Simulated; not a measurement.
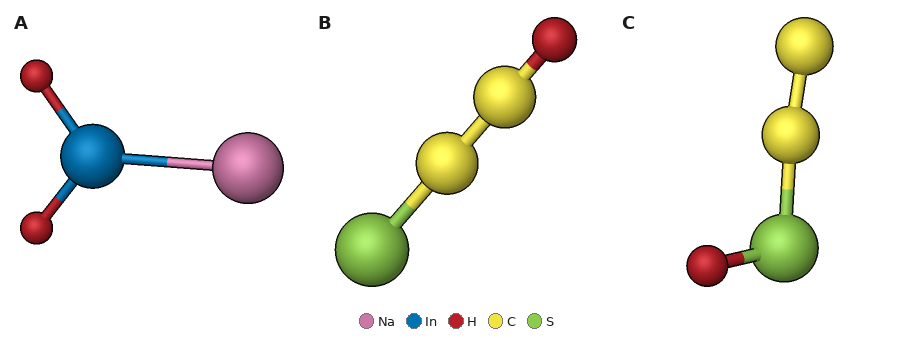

```sh
dft run in.yaml --threads 2 --pin off --events-out ev --progress --plain --max-ram 4352MiB
```

```yaml
crystal:
  periodic: [false, false, false]
  atoms:
    - {symbol: C, position_ang: [-0.183294, 0.161195, 1.862474]}
    - {symbol: C, position_ang: [-0.186966, 0.138446, 0.583384]}
    - {symbol: S, position_ang: [-0.351063, 0.218190, -1.031267]}
    - {symbol: H, position_ang: [0.721313, -0.517831, -1.414590]}
basis:
  gaussian: {orbitals: def2-TZVPP}
magnetization: {spin_polarized: true, initial_magnetization: 1}
hamiltonian: {xc: pbe0, dispersion: d4}
output: {orbitals: {seedname: orbitals}}
```

**Which picture belongs to the input above?**

C. The file holds C2HS, `[C]#CS`.

Time and hardware: 3 timed runs behind this (inputs of 4 atoms) took 5.5 s to 2.1 min of wall time each, on 2 threads of Intel Xeon Platinum 8259CL or Intel Xeon Platinum 8488C. The hosts were shared, and the program was a development build.
